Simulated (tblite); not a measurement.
**Geometry relaxation of Ga17N17H16 (part 1 of 2)**

Ga17N17H16, computed with GFN2-xTB geometry optimisation, gas phase (tblite 0.8.0).

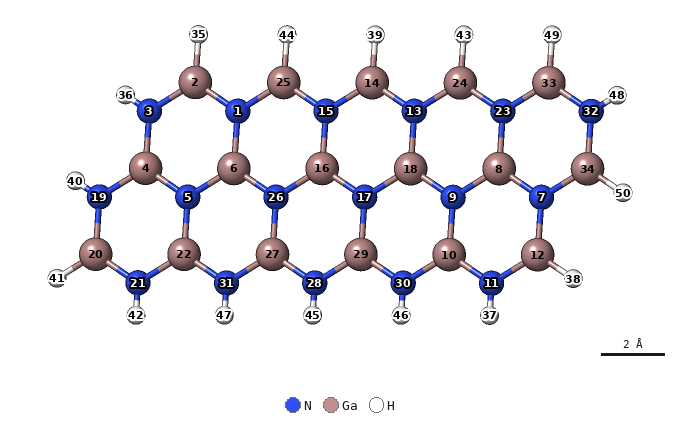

The starting structure (ball-and-stick view, seen at a tilt; atoms are numbered from 1 in the order of the input). Sticks mark near contacts.

## Input file
```
{"job": {"kind": "relax", "xc": "GFN2-xTB", "basis": "xTB"}, "charge": 0, "multiplicity": 1}
N     -4.009300     2.275000    -0.001600
Ga    -5.619500     3.204400    -0.006900
N     -7.213300     2.274500     0.001000
Ga    -7.219200     0.431200    -0.006200
N     -5.617300    -0.499400     0.003400
Ga    -4.017500     0.426300    -0.002600
N      7.200900    -0.496500    -0.003300
Ga     5.602100     0.429500     0.001500
N      3.999200    -0.500300    -0.000400
Ga     3.993700    -2.349000     0.001600
N      5.596600    -3.274400    -0.002100
Ga     7.198300    -2.350200    -0.000000
N      2.391000     2.277500     0.005000
Ga     0.794400     3.201200    -0.002700
N     -0.812100     2.281900     0.000200
Ga    -0.811800     0.427400     0.006300
N      0.792600    -0.496300     0.000900
Ga     2.393300     0.423400    -0.001000
N     -8.821200    -0.496400     0.002500
Ga    -8.817800    -2.347300     0.002700
N     -7.220800    -3.269400     0.001500
Ga    -5.617200    -2.346700    -0.000200
N      5.602100     2.281400     0.006600
Ga     3.992300     3.197500    -0.001500
Ga    -2.411600     3.204400     0.000900
N     -2.418200    -0.499100     0.002500
Ga    -2.411400    -2.345900    -0.000700
N     -0.810500    -3.272600     0.001200
Ga     0.792800    -2.347800    -0.002000
N      2.395500    -3.272800     0.003400
N     -4.010600    -3.272600    -0.001100
N      8.801100     2.278100     0.000200
Ga     7.199800     3.201900    -0.001900
Ga     8.805100     0.425500     0.003700
H     -5.615100     4.753600    -0.003300
H     -8.118700     2.799000    -0.002900
H      5.597900    -4.313100    -0.004100
H      8.544100    -3.120700    -0.002600
H      0.793300     4.747900    -0.000100
H     -9.726100     0.025200     0.001200
H    -10.163100    -3.125500     0.003800
H     -7.212600    -4.318800     0.003700
H      4.001400     4.752800    -0.003600
H     -2.409500     4.751300    -0.001800
H     -0.813600    -4.311500     0.002400
H      2.392500    -4.311600    -0.003400
H     -4.011800    -4.313100    -0.000600
H      9.703300     2.799400     0.002300
H      7.202400     4.752200     0.000200
H     10.147200    -0.347500     0.002000
```

The first line tells a small driver script what to run in tblite; the rest is the geometry in Å.

Machine: 4 CPU threads, shared host.

Launch command:
```bash
OMP_NUM_THREADS=4 python <driver script> task.json out
```

## What the program printed
```
step      E/eV     max force
  0   -2134.90794    1.127
  1   -2135.00266    0.231
  2   -2135.01483    0.251
  3   -2135.03123    0.145
  4   -2135.03656    0.160
  5   -2135.04756    0.166
  6   -2135.05209    0.135
  7   -2135.05643    0.129
  8   -2135.05956    0.102
  9   -2135.06209    0.092
 10   -2135.06357    0.090
 11   -2135.06452    0.058
 12   -2135.06517    0.047
 13   -2135.06566    0.032
 14   -2135.06598    0.036
 15   -2135.06618    0.024
 16   -2135.06628    0.022
 17   -2135.06637    0.020
 18   -2135.06648    0.020
```

## Trajectory as extended XYZ (Å, eV, eV/Å), 10 of the 19 frames kept, from step=0 to step=18
```
50
Properties=species:S:1:pos:R:3:forces:R:3 step=0 energy=-2134.90794
N    -4.0093    2.2750   -0.0016   -0.1280   0.1530  -0.0050
Ga   -5.6195    3.2044   -0.0069    0.0400  -0.1000   0.0100
N    -7.2133    2.2745    0.0010   -0.6370   0.7130  -0.0090
Ga   -7.2192    0.4312   -0.0062   -0.1110  -0.1120   0.0130
N    -5.6173   -0.4994    0.0034   -0.0650   0.0460  -0.0070
Ga   -4.0175    0.4263   -0.0026    0.0610  -0.0620   0.0080
N     7.2009   -0.4965   -0.0033    0.0310  -0.0450   0.0030
Ga    5.6021    0.4295    0.0015   -0.1160  -0.0630   0.0000
N     3.9992   -0.5003   -0.0004   -0.0140   0.0530  -0.0010
Ga    3.9937   -2.3490    0.0016   -0.1150  -0.0820  -0.0050
N     5.5966   -3.2744   -0.0021    0.2370  -0.5730   0.0000
Ga    7.1983   -2.3502    0.0000   -0.1840  -0.0110  -0.0040
N     2.3910    2.2775    0.0050    0.0210   0.0600  -0.0070
Ga    0.7944    3.2012   -0.0027   -0.0720  -0.3380   0.0090
N    -0.8121    2.2819    0.0002    0.0590   0.0750   0.0000
Ga   -0.8118    0.4274    0.0063   -0.0100  -0.1030  -0.0120
N     0.7926   -0.4963    0.0009   -0.0500  -0.0440  -0.0020
Ga    2.3933    0.4234   -0.0010    0.0330  -0.0710   0.0080
N    -8.8212   -0.4964    0.0025   -0.6880   0.1790  -0.0050
Ga   -8.8178   -2.3473    0.0027   -0.0550   0.0270   0.0010
N    -7.2208   -3.2694    0.0015   -0.1220  -0.8680   0.0000
Ga   -5.6172   -2.3467   -0.0002    0.1760  -0.1970   0.0030
N     5.6021    2.2814    0.0066   -0.1080   0.0220  -0.0050
Ga    3.9923    3.1975   -0.0015    0.0660  -0.2360   0.0060
Ga   -2.4116    3.2044    0.0009   -0.0080  -0.3240  -0.0030
N    -2.4182   -0.4991    0.0025    0.0710   0.0410  -0.0010
Ga   -2.4114   -2.3459   -0.0007    0.0530  -0.1340   0.0050
N    -0.8105   -3.2726    0.0012    0.0130  -0.6100  -0.0010
Ga    0.7928   -2.3478   -0.0020   -0.0270  -0.0820   0.0070
N     2.3955   -3.2728    0.0034   -0.0600  -0.6360  -0.0040
N    -4.0106   -3.2726   -0.0011   -0.0610  -0.6360  -0.0020
N     8.8011    2.2781    0.0002    0.5720   0.3000   0.0010
Ga    7.1998    3.2019   -0.0019    0.1120   0.0930   0.0060
Ga    8.8051    0.4255    0.0037   -0.0100   0.0990  -0.0050
H    -5.6151    4.7536   -0.0033    0.0190   0.0410  -0.0030
H    -8.1187    2.7990   -0.0029    0.8730  -0.5740   0.0010
H     5.5979   -4.3131   -0.0041   -0.0740   0.8240   0.0030
H     8.5441   -3.1207   -0.0026    0.0770  -0.0020   0.0010
H     0.7933    4.7479   -0.0001    0.0040   0.1170  -0.0020
H    -9.7261    0.0252    0.0012    0.8690  -0.4460   0.0000
H   -10.1631   -3.1255    0.0038    0.0300   0.0230   0.0000
H    -7.2126   -4.3188    0.0037    0.0280   1.1270  -0.0020
H     4.0014    4.7528   -0.0036   -0.0040   0.0540  -0.0010
H    -2.4095    4.7513   -0.0018   -0.0150   0.1260   0.0000
H    -0.8136   -4.3115    0.0024    0.0100   0.8730  -0.0020
H     2.3925   -4.3116   -0.0034    0.0030   0.8660   0.0040
H    -4.0118   -4.3131   -0.0006    0.0140   0.9160  -0.0010
H     9.7033    2.7994    0.0023   -0.7660  -0.4390  -0.0020
H     7.2024    4.7522    0.0002   -0.0330   0.0400  -0.0020
H    10.1472   -0.3475    0.0020    0.0610  -0.0830   0.0020
50
Properties=species:S:1:pos:R:3:forces:R:3 step=2 energy=-2135.01483
N    -4.0129    2.2784   -0.0017   -0.0880   0.0230  -0.0040
Ga   -5.6196    3.2019   -0.0066   -0.0180  -0.0010   0.0090
N    -7.2199    2.2871    0.0007    0.2100   0.0010  -0.0050
Ga   -7.2236    0.4296   -0.0058   -0.1110   0.0200   0.0130
N    -5.6191   -0.4986    0.0032   -0.0510  -0.0280  -0.0070
Ga   -4.0160    0.4249   -0.0024    0.0160  -0.0140   0.0070
N     7.2015   -0.4975   -0.0032    0.0050  -0.0110   0.0030
Ga    5.5993    0.4278    0.0015   -0.0410  -0.0330   0.0000
N     3.9986   -0.4994   -0.0004   -0.0290  -0.0390  -0.0010
Ga    3.9909   -2.3523    0.0014   -0.0330  -0.0710  -0.0050
N     5.6024   -3.2807   -0.0020    0.0570   0.1680   0.0010
Ga    7.1933   -2.3509   -0.0001   -0.0500  -0.0060  -0.0030
N     2.3917    2.2785    0.0048    0.0180  -0.0300  -0.0060
Ga    0.7927    3.1926   -0.0024   -0.0190  -0.1380   0.0080
N    -0.8108    2.2829    0.0002    0.0120  -0.0520   0.0010
Ga   -0.8119    0.4249    0.0059    0.0110  -0.0410  -0.0110
N     0.7913   -0.4980    0.0008   -0.0190  -0.0730  -0.0020
Ga    2.3940    0.4217   -0.0008   -0.0060  -0.0280   0.0080
N    -8.8308   -0.4970    0.0024    0.1210  -0.2060  -0.0040
Ga   -8.8185   -2.3467    0.0027   -0.0130  -0.0140   0.0010
N    -7.2242   -3.2803    0.0015   -0.0650   0.2420  -0.0020
Ga   -5.6132   -2.3531   -0.0001    0.0300  -0.1190   0.0030
N     5.5999    2.2817    0.0064    0.0190  -0.0090  -0.0050
Ga    3.9940    3.1915   -0.0013    0.0250  -0.0960   0.0050
Ga   -2.4119    3.1961    0.0009   -0.0160  -0.1430  -0.0030
N    -2.4162   -0.4987    0.0025    0.0430  -0.0490  -0.0010
Ga   -2.4100   -2.3504   -0.0005    0.0250  -0.0790   0.0040
N    -0.8101   -3.2795    0.0012    0.0120   0.1710  -0.0020
Ga    0.7920   -2.3510   -0.0018   -0.0220  -0.0600   0.0070
N     2.3938   -3.2802    0.0033   -0.0480   0.1630   0.0010
N    -4.0117   -3.2799   -0.0012    0.0150   0.1760  -0.0020
N     8.8081    2.2815    0.0003   -0.1490  -0.0820   0.0000
Ga    7.2034    3.2040   -0.0017    0.0600   0.0350   0.0060
Ga    8.8050    0.4287    0.0035    0.0060   0.0510  -0.0050
H    -5.6144    4.7546   -0.0034    0.0230   0.0060  -0.0020
H    -8.1040    2.7886   -0.0029    0.0160  -0.0530  -0.0020
H     5.5958   -4.2982   -0.0040   -0.0560   0.0910   0.0020
H     8.5462   -3.1205   -0.0025    0.0290   0.0230   0.0010
H     0.7934    4.7505   -0.0002    0.0020   0.0060  -0.0020
H    -9.7099    0.0174    0.0012    0.1050  -0.0240  -0.0010
H   -10.1624   -3.1249    0.0038    0.0140   0.0140   0.0000
H    -7.2117   -4.2983    0.0037    0.0210   0.0950   0.0000
H     4.0013    4.7539   -0.0036   -0.0020  -0.0140  -0.0010
H    -2.4099    4.7542   -0.0018   -0.0120   0.0170   0.0010
H    -0.8133   -4.2958    0.0023    0.0100   0.0900  -0.0010
H     2.3926   -4.2963   -0.0034   -0.0040   0.0770  -0.0010
H    -4.0114   -4.2964   -0.0006    0.0130   0.0910   0.0000
H     9.6895    2.7915    0.0022   -0.0660  -0.0390   0.0000
H     7.2014    4.7536    0.0002   -0.0290   0.0480  -0.0020
H    10.1488   -0.3499    0.0021    0.0270  -0.0590   0.0020
50
Properties=species:S:1:pos:R:3:forces:R:3 step=4 energy=-2135.03656
N    -4.0202    2.2802   -0.0021   -0.0090  -0.0770  -0.0030
Ga   -5.6201    3.2024   -0.0058    0.0600   0.1130   0.0060
N    -7.2079    2.2900    0.0003    0.0040  -0.1140  -0.0040
Ga   -7.2315    0.4304   -0.0046    0.0880  -0.0120   0.0110
N    -5.6233   -0.5008    0.0026   -0.0200  -0.0420  -0.0060
Ga   -4.0148    0.4233   -0.0018   -0.0360  -0.0300   0.0050
N     7.2020   -0.4984   -0.0029   -0.0060   0.0200   0.0030
Ga    5.5958    0.4250    0.0015    0.0130  -0.0130   0.0000
N     3.9961   -0.5027   -0.0005   -0.0230  -0.0660  -0.0010
Ga    3.9881   -2.3573    0.0010    0.0240   0.0800  -0.0040
N     5.6069   -3.2705   -0.0020   -0.1030   0.0650   0.0010
Ga    7.1899   -2.3509   -0.0004    0.1340   0.0620  -0.0030
N     2.3932    2.2759    0.0043    0.0080  -0.0800  -0.0040
Ga    0.7912    3.1811   -0.0017    0.0260   0.0420   0.0060
N    -0.8099    2.2785    0.0002   -0.0310  -0.1080   0.0010
Ga   -0.8110    0.4209    0.0050    0.0180  -0.0400  -0.0090
N     0.7898   -0.5039    0.0007    0.0170  -0.0370  -0.0010
Ga    2.3934    0.4189   -0.0001   -0.0370  -0.0350   0.0060
N    -8.8251   -0.5113    0.0020    0.0740  -0.0220  -0.0030
Ga   -8.8206   -2.3483    0.0027   -0.0760  -0.0750   0.0000
N    -7.2293   -3.2667    0.0014    0.0330   0.0950  -0.0010
Ga   -5.6107   -2.3616    0.0001   -0.0570   0.1490   0.0020
N     5.6016    2.2809    0.0060    0.0880  -0.0310  -0.0040
Ga    3.9962    3.1834   -0.0009    0.0030   0.0210   0.0030
Ga   -2.4134    3.1840    0.0006   -0.0220   0.0270  -0.0030
N    -2.4128   -0.5026    0.0024   -0.0120  -0.0560  -0.0010
Ga   -2.4079   -2.3560   -0.0002    0.0020   0.1180   0.0030
N    -0.8091   -3.2693    0.0010    0.0000   0.0440  -0.0020
Ga    0.7902   -2.3550   -0.0012   -0.0080   0.0970   0.0050
N     2.3898   -3.2707    0.0034   -0.0100   0.0450   0.0010
N    -4.0105   -3.2695   -0.0014    0.0450   0.0520  -0.0020
N     8.7995    2.2769    0.0003   -0.0630  -0.0160   0.0000
Ga    7.2076    3.2075   -0.0011   -0.0970   0.0400   0.0050
Ga    8.8055    0.4320    0.0031    0.0030  -0.1150  -0.0040
H    -5.6124    4.7552   -0.0036    0.0190  -0.0080  -0.0020
H    -8.0978    2.7814   -0.0030    0.0220  -0.0170  -0.0020
H     5.5910   -4.2869   -0.0039   -0.0270   0.0440   0.0010
H     8.5486   -3.1185   -0.0025   -0.0160   0.0360   0.0010
H     0.7935    4.7506   -0.0004   -0.0010  -0.1020  -0.0020
H    -9.6970    0.0129    0.0011    0.0360  -0.0250  -0.0010
H   -10.1612   -3.1238    0.0039   -0.0050  -0.0020   0.0000
H    -7.2101   -4.2842    0.0036   -0.0040   0.0600   0.0000
H     4.0011    4.7525   -0.0037   -0.0020  -0.0740  -0.0010
H    -2.4110    4.7553   -0.0017   -0.0070  -0.0970   0.0010
H    -0.8124   -4.2845    0.0022    0.0120   0.0320  -0.0010
H     2.3922   -4.2860   -0.0034   -0.0130   0.0320  -0.0010
H    -4.0102   -4.2848   -0.0006    0.0170   0.0240   0.0000
H     9.6804    2.7861    0.0022   -0.0220  -0.0180   0.0000
H     7.1989    4.7577    0.0000   -0.0180   0.0330  -0.0020
H    10.1510   -0.3549    0.0023   -0.0180  -0.0180   0.0010
50
Properties=species:S:1:pos:R:3:forces:R:3 step=6 energy=-2135.05209
N    -4.0269    2.2750   -0.0027    0.0550  -0.0630  -0.0010
Ga   -5.6157    3.2116   -0.0046    0.0090  -0.0230   0.0030
N    -7.1978    2.2838   -0.0005   -0.0200  -0.0240  -0.0020
Ga   -7.2302    0.4292   -0.0026    0.1190  -0.0640   0.0050
N    -5.6281   -0.5052    0.0015    0.0650   0.0670  -0.0020
Ga   -4.0169    0.4184   -0.0008   -0.0270  -0.0570   0.0020
N     7.2018   -0.4974   -0.0024   -0.0200   0.0180   0.0020
Ga    5.5934    0.4211    0.0014   -0.0030  -0.0100  -0.0010
N     3.9922   -0.5097   -0.0006    0.0130   0.0850   0.0000
Ga    3.9869   -2.3549    0.0003   -0.0260   0.0690  -0.0020
N     5.6032   -3.2560   -0.0018    0.0190   0.0090   0.0000
Ga    7.1974   -2.3457   -0.0009    0.0060   0.0140  -0.0020
N     2.3952    2.2669    0.0034    0.0000  -0.0230  -0.0020
Ga    0.7918    3.1736   -0.0006   -0.0030  -0.0140   0.0030
N    -0.8116    2.2659    0.0004   -0.0080  -0.0020   0.0010
Ga   -0.8089    0.4131    0.0033   -0.0160  -0.0600  -0.0050
N     0.7899   -0.5111    0.0005    0.0080   0.0900   0.0000
Ga    2.3900    0.4127    0.0009    0.0040  -0.0480   0.0020
N    -8.8144   -0.5247    0.0015    0.0210   0.0780  -0.0020
Ga   -8.8288   -2.3558    0.0028   -0.0170  -0.0040   0.0000
N    -7.2309   -3.2485    0.0011    0.0400  -0.0300   0.0000
Ga   -5.6124   -2.3561    0.0005    0.0210   0.1120   0.0000
N     5.6094    2.2772    0.0053   -0.0430  -0.0320  -0.0020
Ga    3.9987    3.1772   -0.0003    0.0140  -0.0280   0.0020
Ga   -2.4165    3.1751    0.0001    0.0030   0.0010  -0.0020
N    -2.4113   -0.5091    0.0023   -0.0530   0.1110   0.0000
Ga   -2.4057   -2.3510    0.0004   -0.0070   0.0690   0.0010
N    -0.8085   -3.2570    0.0007   -0.0110  -0.0280  -0.0010
Ga    0.7881   -2.3505   -0.0002    0.0140   0.0450   0.0020
N     2.3858   -3.2588    0.0035    0.0310  -0.0220   0.0010
N    -4.0063   -3.2564   -0.0017   -0.0390  -0.0100  -0.0010
N     8.7872    2.2715    0.0003    0.0010  -0.0090   0.0000
Ga    7.2030    3.2143   -0.0002   -0.0500   0.0240   0.0030
Ga    8.8061    0.4250    0.0023   -0.0050  -0.0480  -0.0030
H    -5.6089    4.7559   -0.0039    0.0190   0.0660  -0.0010
H    -8.0893    2.7728   -0.0033    0.0220  -0.0100  -0.0010
H     5.5843   -4.2725   -0.0037   -0.0110   0.0340   0.0010
H     8.5498   -3.1137   -0.0023    0.0220   0.0090   0.0000
H     0.7936    4.7417   -0.0007   -0.0020  -0.0850  -0.0010
H    -9.6816    0.0062    0.0010   -0.0060  -0.0150   0.0000
H   -10.1615   -3.1235    0.0039   -0.0850  -0.0550   0.0000
H    -7.2089   -4.2650    0.0036    0.0030   0.0050   0.0000
H     4.0008    4.7448   -0.0039   -0.0030  -0.0540   0.0000
H    -2.4126    4.7474   -0.0016   -0.0040  -0.0980   0.0010
H    -0.8106   -4.2715    0.0021    0.0080  -0.0050   0.0000
H     2.3905   -4.2737   -0.0035   -0.0210   0.0080  -0.0010
H    -4.0076   -4.2716   -0.0006    0.0180   0.0160   0.0000
H     9.6695    2.7792    0.0021   -0.0240  -0.0190   0.0000
H     7.1949    4.7643   -0.0003   -0.0180   0.0240  -0.0010
H    10.1514   -0.3611    0.0025   -0.0150  -0.0150   0.0010
50
Properties=species:S:1:pos:R:3:forces:R:3 step=8 energy=-2135.05956
N    -4.0262    2.2677   -0.0030    0.0250  -0.0080   0.0000
Ga   -5.6125    3.2147   -0.0037    0.0000  -0.0780   0.0010
N    -7.1938    2.2781   -0.0010    0.0300   0.0260  -0.0010
Ga   -7.2212    0.4246   -0.0013    0.0000  -0.0030   0.0020
N    -5.6255   -0.5029    0.0009    0.0740   0.0560   0.0000
Ga   -4.0197    0.4129   -0.0001    0.0250   0.0380   0.0000
N     7.2002   -0.4956   -0.0019   -0.0180  -0.0070   0.0010
Ga    5.5924    0.4188    0.0013    0.0030   0.0130  -0.0010
N     3.9913   -0.5074   -0.0007    0.0200   0.0900   0.0000
Ga    3.9852   -2.3484   -0.0002   -0.0070   0.0160  -0.0010
N     5.6020   -3.2477   -0.0017    0.0530   0.0200   0.0000
Ga    7.2020   -2.3421   -0.0013   -0.0640  -0.0190  -0.0010
N     2.3962    2.2606    0.0028   -0.0040   0.0080  -0.0010
Ga    0.7921    3.1691    0.0001   -0.0160  -0.1010   0.0010
N    -0.8131    2.2592    0.0005    0.0150   0.0230   0.0010
Ga   -0.8091    0.4059    0.0021   -0.0320   0.0340  -0.0020
N     0.7905   -0.5085    0.0004   -0.0150   0.0530   0.0000
Ga    2.3886    0.4071    0.0016    0.0310   0.0330   0.0000
N    -8.8070   -0.5259    0.0011    0.0040   0.0240  -0.0010
Ga   -8.8341   -2.3597    0.0028    0.0200   0.0440  -0.0010
N    -7.2285   -3.2408    0.0010    0.0060  -0.0160   0.0000
Ga   -5.6122   -2.3453    0.0008    0.0390  -0.0360   0.0000
N     5.6106    2.2731    0.0048   -0.0670  -0.0130  -0.0010
Ga    4.0005    3.1724    0.0002   -0.0200  -0.0650   0.0010
Ga   -2.4176    3.1709   -0.0003    0.0210  -0.0780  -0.0020
N    -2.4143   -0.5049    0.0023   -0.0240   0.0830   0.0010
Ga   -2.4054   -2.3432    0.0008   -0.0180  -0.0110   0.0000
N    -0.8088   -3.2524    0.0005   -0.0040   0.0010  -0.0010
Ga    0.7880   -2.3448    0.0004    0.0100  -0.0180   0.0010
N     2.3859   -3.2540    0.0037    0.0090  -0.0010   0.0020
N    -4.0067   -3.2500   -0.0019   -0.0340   0.0150   0.0000
N     8.7806    2.2680    0.0003   -0.0160  -0.0170   0.0000
Ga    7.1970    3.2189    0.0005    0.0200  -0.0190   0.0010
Ga    8.8060    0.4182    0.0018   -0.0120   0.0490  -0.0010
H    -5.6058    4.7607   -0.0042    0.0200   0.0460   0.0000
H    -8.0843    2.7684   -0.0035    0.0060  -0.0150   0.0000
H     5.5804   -4.2639   -0.0035   -0.0060   0.0210   0.0010
H     8.5519   -3.1106   -0.0022    0.0370   0.0010   0.0000
H     0.7934    4.7309   -0.0010   -0.0020  -0.0260   0.0000
H    -9.6754    0.0025    0.0010   -0.0060   0.0110   0.0000
H   -10.1678   -3.1274    0.0040   -0.0720  -0.0480   0.0000
H    -7.2080   -4.2566    0.0036    0.0250  -0.0270   0.0000
H     4.0004    4.7370   -0.0040   -0.0030  -0.0230   0.0000
H    -2.4136    4.7363   -0.0015   -0.0050  -0.0360   0.0000
H    -0.8091   -4.2665    0.0020    0.0000  -0.0130   0.0000
H     2.3882   -4.2682   -0.0036   -0.0140  -0.0130  -0.0010
H    -4.0051   -4.2651   -0.0006    0.0060   0.0150   0.0000
H     9.6633    2.7750    0.0020   -0.0210  -0.0150   0.0000
H     7.1916    4.7692   -0.0005   -0.0210   0.0160   0.0000
H    10.1504   -0.3651    0.0027   -0.0010  -0.0250   0.0000
```

Run time: the GFN2-xTB geometry optimisation behind this (50 atoms in its input) took 1.8 s of wall time on 4 threads of Arm Neoverse V1, with a peak memory of 0.16 GiB. The machine was shared with other jobs.
